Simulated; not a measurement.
# CsSnI₃ seen along its three axes

CsSnI₃ in the tetragonal space group I4/mcm, a = 8.366 Å and c = 12.281 Å. The picture shows the structure after relaxing cell and atoms with LDA.

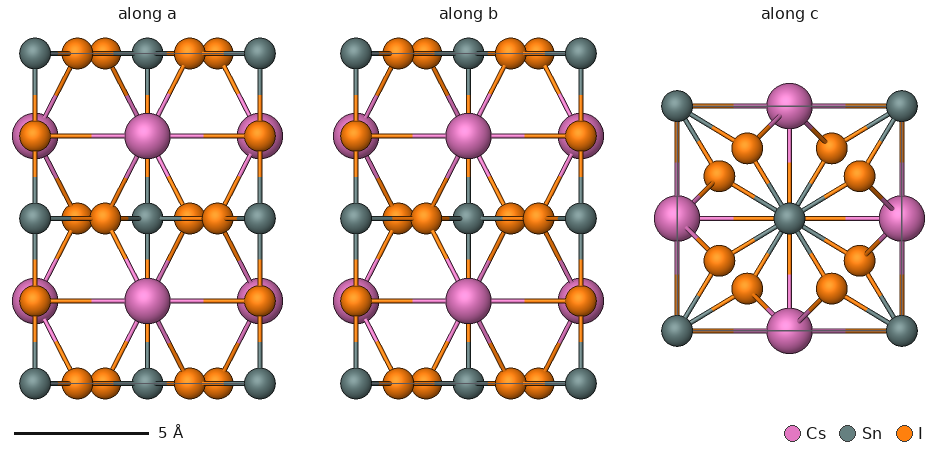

Down c the outline of the cell is a square, 8.37 Å on a side. The other two views show the cell's height c = 12.28 Å.

Atoms that lie behind one another merge in such a view: the 45 balls drawn show at 27 places down a, 27 places down b and 17 places down c.

The structure was constructed for the calculation and doesn't come from an experiment.

Cost of the run (cell relaxation, LDA, CsSnI3, 10 atoms, k-mesh 6×6×6, cutoff 420 eV): 29 s of wall time on 8 threads of Arm Neoverse V1, shared host.
